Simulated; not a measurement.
**Niobium, beta-Sn type under PBE: from relaxation to bulk modulus**

The plan for niobium in the beta-Sn type structure: relax it, solve it on a dense k-mesh, switch on spin-orbit coupling, then scale the cell to 7 volumes from 88 to 112 % of the relaxed one and try a fit of the equation of state. The k-meshes are 13×13×9 for the relaxation; 21×21×11 for the dense run; 13×13×7 for spin-orbit coupling; 15×15×7 for the volumes.

Method: DFT PBE, plane waves (420 eV) with PAW, scalar-relativistic.

### Step 1. The structure to begin with

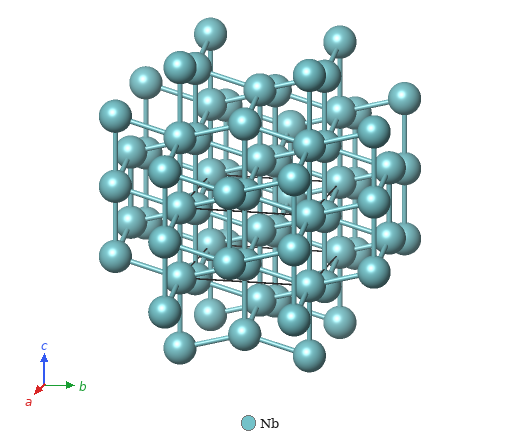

The structure, seen slightly off an axis (niobium teal). 1×1×2 conventional cells are drawn; the run uses a primitive one. Any atoms on the faces are drawn again on the opposite ones, and bonded neighbours outside are added.

Structure file:

```cif
data_structure
_symmetry_space_group_name_H-M 'I4_1/amd:1'
_symmetry_Int_Tables_number 141
_cell_length_a 5.1710
_cell_length_b 5.1710
_cell_length_c 2.8234
_cell_angle_alpha 90.000
_cell_angle_beta 90.000
_cell_angle_gamma 90.000
_cell_volume 75.50
loop_
_atom_site_label
_atom_site_type_symbol
_atom_site_symmetry_multiplicity
_atom_site_Wyckoff_symbol
_atom_site_fract_x
_atom_site_fract_y
_atom_site_fract_z
_atom_site_occupancy
Nb1 Nb 4 a 0.00000 0.00000 0.00000 1
```

### Step 2. Geometry optimisation

Contents of input.yaml:

```yaml
crystal:
  lattice:
    - [-2.5855055049, 2.5855055049, 1.4116860057]
    - [2.5855055049, -2.5855055049, 1.4116860057]
    - [2.5855055049, 2.5855055049, -1.4116860057]
  atoms:
    - { symbol: Nb, position: [0.0, 0.0, 0.0] }
    - { symbol: Nb, position: [0.75, 0.25, 0.5] }
hamiltonian:
  xc: pbe
  pseudopotentials:
    kind: paw
    paw:
      Nb: "pseudopotentials/Nb.paw"
basis:
  ecutwfc: 420
  fft_grid_basis: typed
kpoints:
  mp_grid: { grid: [13, 13, 9], shift: [0, 0, 0] }
magnetization:
  spin_polarized: false
scf:
  occupations: { method: fermi_dirac, width: 0.1 }
relax:
  max_steps: 60
  f_tol: 0.01
  cell: {}
output:
  write_density: true
  write_potential: true
  elf: true
  volumetric_format: npy
```

Launch:

```bash
> dft run input.yaml --threads 1 --pin off --max-ram 3584MiB --backend cpu --events-out ev --progress --plain --runs-dir out
```

What it wrote:

```text
Warning: crystal.symmetry: narrowed to the stabiliser of the k-point mesh — unitary ops 16 → 4; excluded 12 operations that carry a point of the 13×13×9 mesh (shift [0, 0, 0]) off the mesh (the run samples exactly the mesh kpoints.mp_grid names, as under crystal.symmetry.detect: false, and its converged state has the mesh's symmetry, not the crystal's; ε∞, the Born charges and the force constants of a linear response (`dielectric:` by the response, `phonons.method: dfpt`) are averaged over those of the crystal's operations that the state keeps within a tolerance, where `mesh_tensors`, `unaveraged_element` or `gamma_mean_max_change_ev_ang2` stands beside them; a row that `dielectric.field_direction` solves alone is averaged likewise, with nothing beside; a Γ-centred mesh of equal divisions is mapped onto itself by every operation and keeps the whole group, as does a half-shifted one under kpoints.further_shifts: images)
Engine: dft, x86_64-unknown-linux-gnu
Pseudopotentials: kind: paw
Pseudopotential: Nb, paw, valence charge 13, recommended cutoff 420 eV (normal), <dir>
Functional definition: PBE
  parameter kappa = 0.804
  parameter beta = 0.06672455060314922
  exchange = pbe_x(kappa = kappa, mu = beta*pi^2/3)
  correlation = pbe_c(beta = beta)
Crystal: 2 atoms, lattice volume = 37.748 Å³
Basis set: ecut = 420 eV, 749 PW (Γ), exchange–correlation on 54×54×54 points (8 copies of the dense FFT grid, shifted against one another)
Bands: 17, of which v1, the nominal top of the filled ones, is band 13 counted from 1 (12 counted from 0)
Symmetry: 4 space group operations
k-points: 413 of 1521
Non-local potential: Nb, projectors of the file, l = 0: 3, l = 1: 2, l = 2: 2, l = 3: 1
PAW form: soft (Blöchl's): semilocal exchange-correlation on the pseudo side does not see the compensation charge
PAW one-centre angular grid: Nb, 590 points (default); XC on 64 Gauss nodes
Initial density: superposition of atomic densities (neutral atoms: chi_scale 0, normalization atom), corrected by the library's trained network
Initial wavefunctions: pseudopotential atomic-orbital guess
Functional: x = pbe(κ = 0.804, μ = 0.2195149727645171), c = pbe(β = 0.06672455060314922)
SCF iter   1: F=—  HF=-9103.400117 eV  |F-HF|=—  |Δ(HF+E_count)|=         —  Δρ=3.98e-3  dr2=1.77e-3  ethr=1.77e-3  ⟨swp⟩=5.1  Hψ=30969  notcnv=0
preconditioner: auto → Kerker (q_TF=auto, 2.564 Å⁻¹)  [metal: Δε(μ)=0.003 eV  Ē_g=3.990 eV  σ=0.100 eV  W_gap=0.01  n_scr=16 (ndim 8)  ℏωp=19.1 eV  f_vac=0.000  D(μ)=2.19/eV (n_scr^D=16)]
SCF iter   2: F=—  HF=-9103.400414 eV  |F-HF|=—  |Δ(HF+E_count)|=   2.97e-4  Δρ=2.32e-3  dr2=6.60e-4  ethr=6.81e-6  ⟨swp⟩=2.1  Hψ=13344  notcnv=0
SCF iter   3: F=—  HF=-9103.400527 eV  |F-HF|=—  |Δ(HF+E_count)|=   1.13e-4  Δρ=1.91e-4  dr2=5.67e-6  ethr=2.54e-6  ⟨swp⟩=2.1  Hψ=8582  notcnv=0
SCF iter   4: F=—  HF=-9103.400527 eV  |F-HF|=—  |Δ(HF+E_count)|=   6.52e-8  Δρ=6.49e-5  dr2=7.95e-7  ethr=2.18e-8  ⟨swp⟩=2.4  Hψ=12227  notcnv=0
iter 5 did not close the SCF: its close was put off for the readings that it lacked (scf_convergence_deferred on its scf_iter line)
SCF iter   5: F=-9103.400527 eV  HF=-9103.400527 eV  |F-HF|=3.93e-9  |Δ(HF+E_count)|=   1.79e-7  Δρ=1.30e-5  dr2=4.98e-8  ethr=3.06e-9  ⟨swp⟩=2.0  Hψ=12418  notcnv=0
SCF iter   6: F=-9103.400527 eV  HF=-9103.400527 eV  |F-HF|=1.48e-9  |Δ(HF+E_count)|=   2.21e-9  Δρ=3.56e-6  dr2=3.18e-9  ethr=1.92e-10  ⟨swp⟩=4.7  Hψ=34793  notcnv=0
SCF 1 converged in 6 iterations: F = -9103.400527 eV  dr2 = 3.18e-9
relax step   1: F+E_penalty+E_count = -9103.40052693 eV  Δ(F+E_penalty+E_count) = +0.000e0 eV  max|allowed force component| = 1.987e-3 eV/Å  Δτ_max = 0.0000 Å  P = +2.543 GPa  Ω = 37.748 Å³  (6 SCF iters, dr2 threshold 1.00e-7 eV, accepted)
Crystal: 2 atoms, lattice volume = 39.482 Å³
Basis set: ecut = 420 eV, 781 PW (Γ), exchange–correlation on 54×54×54 points (8 copies of the dense FFT grid, shifted against one another)
Initial density: handed on by an earlier stage of this run
Initial wavefunctions: those handed on with the density
iter 1 solved again at ethr=1.73e-6 eV; its pass at ethr=3.10e-3 eV (dr2=4.49e-4 eV) is discarded
SCF iter   1: F=—  HF=-9103.391308 eV  |F-HF|=—  |Δ(HF+E_count)|=         —  Δρ=1.63e-3  dr2=4.56e-4  ethr=1.73e-6  ⟨swp⟩=2.5  Hψ=49796  notcnv=0
preconditioner: auto → Kerker (q_TF=auto, 2.545 Å⁻¹)  [metal: Δε(μ)=0.006 eV  Ē_g=3.806 eV  σ=0.100 eV  W_gap=0.02  n_scr=16 (ndim 8)  ℏωp=18.7 eV  f_vac=0.000  D(μ)=2.27/eV (n_scr^D=16)]
SCF iter   2: F=—  HF=-9103.391480 eV  |F-HF|=—  |Δ(HF+E_count)|=   1.72e-4  Δρ=9.84e-4  dr2=1.76e-4  ethr=1.73e-6  ⟨swp⟩=1.0  Hψ=7021  notcnv=0
SCF iter   3: F=—  HF=-9103.391557 eV  |F-HF|=—  |Δ(HF+E_count)|=   7.76e-5  Δρ=1.06e-4  dr2=3.70e-6  ethr=6.77e-7  ⟨swp⟩=2.0  Hψ=11549  notcnv=0
iter 4 did not close the SCF: its close was put off for the readings that it lacked (scf_convergence_deferred on its scf_iter line)
SCF iter   4: F=-9103.391558 eV  HF=-9103.391558 eV  |F-HF|=3.90e-8  |Δ(HF+E_count)|=   6.52e-7  Δρ=1.46e-5  dr2=7.92e-8  ethr=1.42e-8  ⟨swp⟩=2.6  Hψ=9820  notcnv=0
iter 5 did not close the SCF: its close was put off for the readings that it lacked (scf_convergence_deferred on its scf_iter line)
SCF iter   5: F=-9103.391558 eV  HF=-9103.391558 eV  |F-HF|=4.62e-10  |Δ(HF+E_count)|=   1.16e-8  Δρ=3.21e-6  dr2=2.68e-9  ethr=3.05e-10  ⟨swp⟩=2.0  Hψ=12468  notcnv=0
SCF iter   6: F=-9103.391558 eV  HF=-9103.391558 eV  |F-HF|=4.00e-11  |Δ(HF+E_count)|=  1.42e-10  Δρ=6.82e-7  dr2=1.03e-10  ethr=1.03e-11  ⟨swp⟩=4.0  Hψ=37063  notcnv=0
SCF 2 converged in 6 iterations: F = -9103.391558 eV  dr2 = 1.03e-10
relax step   2: F+E_penalty+E_count = -9103.39155787 eV  Δ(F+E_penalty+E_count) = +8.969e-3 eV  max|allowed force component| = 2.230e-3 eV/Å  Δτ_max = 0.0002 Å  P = -3.830 GPa  Ω = 39.482 Å³  energy of the carried Pulay correction = -2.917e-4 eV  (6 SCF iters, dr2 threshold 2.00e-7 eV, rejected (line search))
Crystal: 2 atoms, lattice volume = 38.421 Å³
Basis set: ecut = 420 eV, 765 PW (Γ), exchange–correlation on 54×54×54 points (8 copies of the dense FFT grid, shifted against one another)
iter 1 solved again at ethr=6.10e-7 eV; its pass at ethr=3.10e-3 eV (dr2=1.59e-4 eV) is discarded
SCF iter   1: F=—  HF=-9103.405524 eV  |F-HF|=—  |Δ(HF+E_count)|=         —  Δρ=1.02e-3  dr2=1.80e-4  ethr=6.10e-7  ⟨swp⟩=2.1  Hψ=49771  notcnv=0
preconditioner: auto → Kerker (q_TF=auto, 2.556 Å⁻¹)  [metal: Δε(μ)=0.003 eV  Ē_g=3.918 eV  σ=0.100 eV  W_gap=0.01  n_scr=16 (ndim 8)  ℏωp=18.9 eV  f_vac=0.000  D(μ)=2.23/eV (n_scr^D=16)]
SCF iter   2: F=—  HF=-9103.405583 eV  |F-HF|=—  |Δ(HF+E_count)|=   5.84e-5  Δρ=6.21e-4  dr2=7.06e-5  ethr=6.10e-7  ⟨swp⟩=1.0  Hψ=7021  notcnv=0
SCF iter   3: F=—  HF=-9103.405609 eV  |F-HF|=—  |Δ(HF+E_count)|=   2.60e-5  Δρ=6.23e-5  dr2=1.28e-6  ethr=2.72e-7  ⟨swp⟩=2.0  Hψ=11531  notcnv=0
SCF iter   4: F=—  HF=-9103.405609 eV  |F-HF|=—  |Δ(HF+E_count)|=   1.98e-7  Δρ=6.33e-6  dr2=1.32e-8  ethr=4.91e-9  ⟨swp⟩=2.2  Hψ=9458  notcnv=0
SCF iter   5: F=—  HF=-9103.405609 eV  |F-HF|=—  |Δ(HF+E_count)|=   3.63e-9  Δρ=1.54e-6  dr2=4.78e-10  ethr=5.08e-11  ⟨swp⟩=2.0  Hψ=12457  notcnv=0
SCF iter   6: F=—  HF=-9103.405609 eV  |F-HF|=—  |Δ(HF+E_count)|=  2.00e-10  Δρ=3.58e-7  dr2=2.93e-11  ethr=1.00e-12  ⟨swp⟩=5.2  Hψ=30369  notcnv=0
SCF iter   7: F=-9103.405609 eV  HF=-9103.405609 eV  |F-HF|=1.82e-12  |Δ(HF+E_count)|=  1.09e-11  Δρ=4.91e-8  dr2=6.23e-13  ethr=1.00e-12  ⟨swp⟩=5.0  Hψ=27409  notcnv=0
SCF 3 converged in 7 iterations: F = -9103.405609 eV  dr2 = 6.23e-13
relax step   3: F+E_penalty+E_count = -9103.40560904 eV  Δ(F+E_penalty+E_count) = -5.082e-3 eV  max|allowed force component| = 6.941e-5 eV/Å  Δτ_max = 0.0001 Å  P = -0.095 GPa  Ω = 38.421 Å³  energy of the carried Pulay correction = -1.148e-4 eV  (7 SCF iters, accepted)
[... from here on, the SCF cycles and remarks between the steps are left out ...]
relax step   4: F+E_penalty+E_count = -9103.43564165 eV  Δ(F+E_penalty+E_count) = -3.003e-2 eV  max|allowed force component| = 8.582e-4 eV/Å  Δτ_max = 0.0000 Å  P = -0.711 GPa  Ω = 38.528 Å³  energy of the carried Pulay correction = -1.333e-4 eV  (6 SCF iters, dr2 threshold 2.00e-7 eV, accepted)
relax step   5: F+E_penalty+E_count = -9103.56587394 eV  Δ(F+E_penalty+E_count) = -1.302e-1 eV  max|allowed force component| = 6.929e-4 eV/Å  Δτ_max = 0.0000 Å  P = -2.039 GPa  Ω = 38.645 Å³  energy of the carried Pulay correction = -1.531e-4 eV  (6 SCF iters, dr2 threshold 2.00e-7 eV, accepted)
relax step   6: F+E_penalty+E_count = -9103.82116243 eV  Δ(F+E_penalty+E_count) = -2.553e-1 eV  max|allowed force component| = 3.292e-3 eV/Å  Δτ_max = 0.0001 Å  P = -3.549 GPa  Ω = 38.551 Å³  energy of the carried Pulay correction = -1.376e-4 eV  (6 SCF iters, dr2 threshold 2.00e-7 eV, accepted)
relax step   7: F+E_penalty+E_count = -9104.04192559 eV  Δ(F+E_penalty+E_count) = -2.208e-1 eV  max|allowed force component| = 3.837e-3 eV/Å  Δτ_max = 0.0004 Å  P = -1.600 GPa  Ω = 37.602 Å³  energy of the carried Pulay correction = +2.389e-5 eV  (6 SCF iters, dr2 threshold 2.00e-7 eV, accepted)
relax step   8: F+E_penalty+E_count = -9104.17446732 eV  Δ(F+E_penalty+E_count) = -1.325e-1 eV  max|allowed force component| = 3.592e-3 eV/Å  Δτ_max = 0.0008 Å  P = +2.154 GPa  Ω = 36.433 Å³  energy of the carried Pulay correction = +2.274e-4 eV  (6 SCF iters, dr2 threshold 2.00e-7 eV, accepted)
relax step   9: F+E_penalty+E_count = -9104.21532209 eV  Δ(F+E_penalty+E_count) = -4.085e-2 eV  max|allowed force component| = 3.304e-3 eV/Å  Δτ_max = 0.0001 Å  P = -0.474 GPa  Ω = 36.836 Å³  energy of the carried Pulay correction = +1.496e-4 eV  (6 SCF iters, dr2 threshold 2.00e-7 eV, accepted)
relax step  10: F+E_penalty+E_count = -9104.23455452 eV  Δ(F+E_penalty+E_count) = -1.923e-2 eV  max|allowed force component| = 2.222e-3 eV/Å  Δτ_max = 0.0013 Å  P = +1.215 GPa  Ω = 36.296 Å³  energy of the carried Pulay correction = +2.437e-4 eV  (6 SCF iters, dr2 threshold 2.00e-7 eV, accepted)
relax step  11: F+E_penalty+E_count = -9104.23588022 eV  Δ(F+E_penalty+E_count) = -1.326e-3 eV  max|allowed force component| = 1.580e-3 eV/Å  Δτ_max = 0.0003 Å  P = -0.071 GPa  Ω = 36.560 Å³  energy of the carried Pulay correction = +1.971e-4 eV  (6 SCF iters, dr2 threshold 2.00e-7 eV, accepted)
relax step  12: F+E_penalty+E_count = -9104.23589700 eV  Δ(F+E_penalty+E_count) = -1.678e-5 eV  max|allowed force component| = 8.009e-4 eV/Å  Δτ_max = 0.0005 Å  P = -0.005 GPa  Ω = 36.545 Å³  energy of the carried Pulay correction = +1.999e-4 eV  (6 SCF iters, accepted)
relax step  13: F+E_penalty+E_count = -9104.28729140 eV  Δ(F+E_penalty+E_count) = -5.139e-2 eV  max|allowed force component| = 7.968e-4 eV/Å  Δτ_max = 0.0000 Å  P = +1.838 GPa  Ω = 36.545 Å³  stress off target by 5.01e0 GPa  SCF on the basis re-selected at this cell (its energy is not comparable with the rows above)  (6 SCF iters)
relax step  14: F+E_penalty+E_count = -9104.31214385 eV  Δ(F+E_penalty+E_count) = -2.485e-2 eV  max|allowed force component| = 4.566e-3 eV/Å  Δτ_max = 0.0025 Å  P = +0.910 GPa  Ω = 36.757 Å³  energy of the carried Pulay correction = -3.888e-5 eV  (6 SCF iters, dr2 threshold 2.00e-7 eV, accepted)
relax step  15: F+E_penalty+E_count = -9104.31291690 eV  Δ(F+E_penalty+E_count) = -7.731e-4 eV  max|allowed force component| = 9.316e-4 eV/Å  Δτ_max = 0.0021 Å  P = +0.037 GPa  Ω = 36.953 Å³  energy of the carried Pulay correction = -7.522e-5 eV  (6 SCF iters, dr2 threshold 2.00e-7 eV, accepted)
relax step  16: F+E_penalty+E_count = -9104.31292957 eV  Δ(F+E_penalty+E_count) = -1.266e-5 eV  max|allowed force component| = 4.680e-4 eV/Å  Δτ_max = 0.0002 Å  P = -0.003 GPa  Ω = 36.962 Å³  energy of the carried Pulay correction = -7.711e-5 eV  (6 SCF iters, accepted)
iter 1 solved again at ethr=3.67e-8 eV; its pass at ethr=3.10e-3 eV (dr2=9.54e-6 eV) is discarded
SCF iter   1: F=—  HF=-9104.313034 eV  |F-HF|=—  |Δ(HF+E_count)|=         —  Δρ=8.69e-5  dr2=2.92e-7  ethr=3.67e-8  ⟨swp⟩=3.0  Hψ=50610  notcnv=0
SCF iter   2: F=—  HF=-9104.313032 eV  |F-HF|=—  |Δ(HF+E_count)|=   1.92e-6  Δρ=4.19e-5  dr2=5.89e-8  ethr=1.12e-9  ⟨swp⟩=2.0  Hψ=12152  notcnv=0
SCF iter   3: F=—  HF=-9104.313032 eV  |F-HF|=—  |Δ(HF+E_count)|=   4.57e-7  Δρ=4.12e-6  dr2=8.98e-10  ethr=2.27e-10  ⟨swp⟩=2.5  Hψ=12078  notcnv=0
SCF iter   4: F=—  HF=-9104.313032 eV  |F-HF|=—  |Δ(HF+E_count)|=   4.62e-9  Δρ=6.78e-7  dr2=3.88e-11  ethr=3.46e-12  ⟨swp⟩=2.2  Hψ=11769  notcnv=0
iter 5 did not close the SCF: its close was put off for the readings that it lacked (scf_convergence_deferred on its scf_iter line)
SCF iter   5: F=-9104.313032 eV  HF=-9104.313032 eV  |F-HF|=1.82e-12  |Δ(HF+E_count)|=  8.00e-11  Δρ=7.00e-8  dr2=1.24e-12  ethr=1.00e-12  ⟨swp⟩=1.0  Hψ=7021  notcnv=0
SCF iter   6: F=-9104.313032 eV  HF=-9104.313032 eV  |F-HF|=1.82e-12  |Δ(HF+E_count)|=    0.00e0  Δρ=1.50e-8  dr2=1.87e-14  ethr=1.00e-12  ⟨swp⟩=3.0  Hψ=26651  notcnv=0
SCF 17 converged in 6 iterations: F = -9104.313032 eV  dr2 = 1.87e-14
relax step  17: F+E_penalty+E_count = -9104.31303227 eV  Δ(F+E_penalty+E_count) = -1.027e-4 eV  max|allowed force component| = 4.677e-4 eV/Å  Δτ_max = 0.0000 Å  P = -0.002 GPa  Ω = 36.962 Å³  stress off target by 1.60e-2 GPa  SCF on the basis re-selected at this cell (its energy is not comparable with the rows above)  (6 SCF iters)
basis re-selected at this cell: Δ(F+E_penalty+E_count) = -1.027e-4 eV, ΔP = +0.001 GPa vs the last step (what re-selecting the basis moved, of the pressure what is left beyond the Pulay correction that the steps carried, after the strain that the cell walked since its last selection, with what the two solves' SCF thresholds leave and, on support functions, any second-order correction that the steps lacked; it is no measure of the basis error at this ecutwfc). This SCF's stress stands 1.60e-2 GPa from its target on what of the cell is left free (relax.cell.stress_tol is 5.00e-2 GPa) and its largest allowed force component is 4.68e-4 eV/Å (relax.f_tol is 1.00e-2 eV/Å): within both
SCF converged after 6 iterations
Free energy (F): -9104.313032 eV
Harris-Foulkes:  -9104.313032 eV  (|F-HF|=1.82e-12)
Internal energy: -9104.236923 eV  (E = F + TS)
E sigma→0 (E₀):  -9104.274978 eV
Entropy (-TS):   -0.076109 eV (-38.055 meV/atom)
Fermi energy:    17.453954 eV
--- Per-component energies (eV) ---
  E_band       = -148.636284
  E_kinetic    = 789.325518
  E_local      = -1425.357383  (includes V_loc(G=0)·N_el)
  E_nonlocal   = 239.860734
  E_hartree    = 444.319631
  E_xc         = -350.984165
  E_vxc        = -425.764220  (∫ρ·V_xc dr)
  E_paw        = -6146.832743  (= ΣΔE_a)
  E_vpaw       = -215.340205  (= ΣTr[D̂ρ^β])
  E_aug_tail   = 0.000014  (compensation charges beyond the density's cutoff)
  E_ewald      = -2654.568530
  E_smearing   = -0.076109  (= −TS)
  E_closure    = -0.000000  (closes the sum)
  Σ components = -9104.313032   (vs F -9104.313032, Δ=0.00e0)
--- Forces (eV/Å), atoms counted from 1 ---
  atom   1  Nb    -0.00046766     0.00046766    -0.00000000
  atom   2  Nb     0.00046766    -0.00046766     0.00000000
  max |Σ_I F_I| component: 0.00e0 eV/Å
--- Stress (GPa, compression-positive) ---
        0.003246       0.003920      -0.005934
        0.003920       0.003246      -0.005934
       -0.005934      -0.005934      -0.012963
  P = ⅓ Tr σ = -0.0022 GPa (-0.022 kbar)
--- Band table (eV; the first three rows and the last of 413) ---
  k-point 0: bands = ["-37.1304", "-36.9350", "-13.7730", "-12.7763", "-12.5443", "-12.5405", "-12.3421", "-12.3378", "11.4114", "13.7608", "16.5598", "16.6783", "18.2779", "18.4539", "18.7360", "19.3176", "19.3682"]
  k-point 1: bands = ["-37.1246", "-36.9410", "-13.7381", "-12.7707", "-12.5803", "-12.5540", "-12.3393", "-12.3367", "11.5241", "13.7655", "16.5351", "16.6811", "18.1629", "18.5062", "18.5325", "19.3500", "19.3721"]
  k-point 2: bands = ["-37.1079", "-36.9583", "-13.6370", "-12.7541", "-12.6938", "-12.5800", "-12.3336", "-12.3332", "11.8477", "13.7560", "16.4789", "16.7025", "17.8758", "17.9487", "18.6638", "19.4053", "19.4899"]
  k-point 412: bands = ["-36.9325", "-36.9284", "-13.6992", "-13.6898", "-12.8337", "-12.8116", "-12.4709", "-12.4702", "13.6613", "13.7054", "15.2774", "15.2841", "19.1131", "19.1289", "20.4382", "20.4608", "22.3422"]
--- Relaxed structure (15 steps of the walk, 14 accepted, 2 SCFs on fresh bases) ---
  F+E_penalty+E_count = -9104.31303227 eV   max|allowed force component| = 4.677e-4 eV/Å   (the final SCF, on the basis selected at the relaxed cell)
  cell:  # Å, volume = 36.9622 Å³
    - [-1.9147282163200394, 1.9149474417489216, 1.3809154172941938]
    - [1.9149474417489216, -1.9147282163200394, 1.3809154172941938]
    - [3.4945033759159854, 3.4945033759159854, -1.380513905519691]
  atoms:
    - { symbol: Nb, position: [8.807060412813515e-5, -8.807060412813515e-5, -7.515452085318196e-28] }
    - { symbol: Nb, position: [0.7499119293958718, 0.2500880706041282, 0.49999999999999994] }
```

Wall time 5 min (1 thread of Intel Xeon Platinum 8259CL at 2.50GHz (Skylake/Cascade Lake), shared host); peak memory 0.71 GiB.

The steps of the relaxation:

| step | energy change (meV/atom) | largest force (eV/Å) | pressure (GPa) | volume (Å³/atom) | accepted |
| --- | --- | --- | --- | --- | --- |
| 1 | 0.00 | 0.0020 | 2.54 | 18.874 | yes |
| 2 | 4.48 | 0.0022 | -3.83 | 19.741 | no |
| 3 | -2.54 | 0.0001 | -0.10 | 19.210 | yes |
| 4 | -17.56 | 0.0009 | -0.71 | 19.264 | yes |
| 5 | -82.67 | 0.0007 | -2.04 | 19.322 | yes |
| 6 | -210.32 | 0.0033 | -3.55 | 19.275 | yes |
| 7 | -320.70 | 0.0038 | -1.60 | 18.801 | yes |
| 8 | -386.97 | 0.0036 | 2.15 | 18.216 | yes |
| 9 | -407.40 | 0.0033 | -0.47 | 18.418 | yes |
| 10 | -417.01 | 0.0022 | 1.21 | 18.148 | yes |
| 11 | -417.68 | 0.0016 | -0.07 | 18.280 | yes |
| 12 | -417.69 | 0.0008 | 0.00 | 18.273 | yes |
| 13 | -443.38 | 0.0008 | 1.84 | 18.273 | yes |
| 14 | -455.81 | 0.0046 | 0.91 | 18.378 | yes |
| 15 | -456.19 | 0.0009 | 0.04 | 18.476 | yes |
| 16 | -456.20 | 0.0005 | 0.00 | 18.481 | yes |
| 17 | -456.25 | 0.0005 | 0.00 | 18.481 | yes |

Steps that repeat a cell are solved on a basis chosen anew, so their changes of energy are no gain of the relaxation.

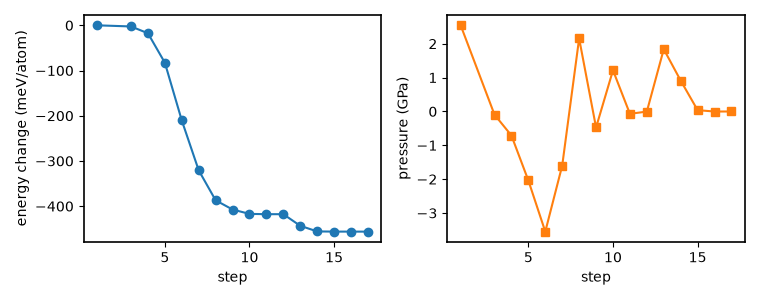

Energy and pressure over the accepted steps.

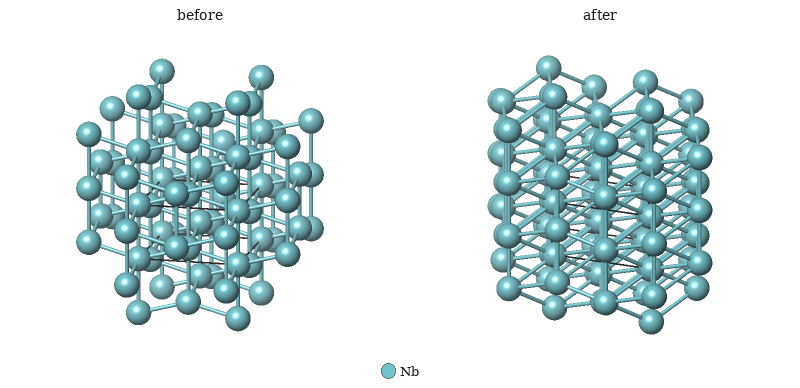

Before and after, at one scale. The cells drawn are those of the first picture.

The cell of the run, before and after:

|  | before | after | change |
| --- | --- | --- | --- |
| a (Å) | 3.920 | 3.040 | -22.4 % |
| b (Å) | 3.920 | 3.040 | -22.4 % |
| c (Å) | 3.920 | 5.131 | +30.9 % |
| α (°) | 97.45 | 97.02 | -0.4 % |
| β (°) | 97.45 | 97.02 | -0.4 % |
| γ (°) | 137.78 | 125.96 | -8.6 % |
| volume (Å³/atom) | 18.874 | 18.481 | -2.1 % |
| shortest distance (Å) | 2.680 | 2.762 | +3.0 % |
| space group (spins left aside) | I4_1/amd | Fddd | changed |

[end of part 1 of 2]
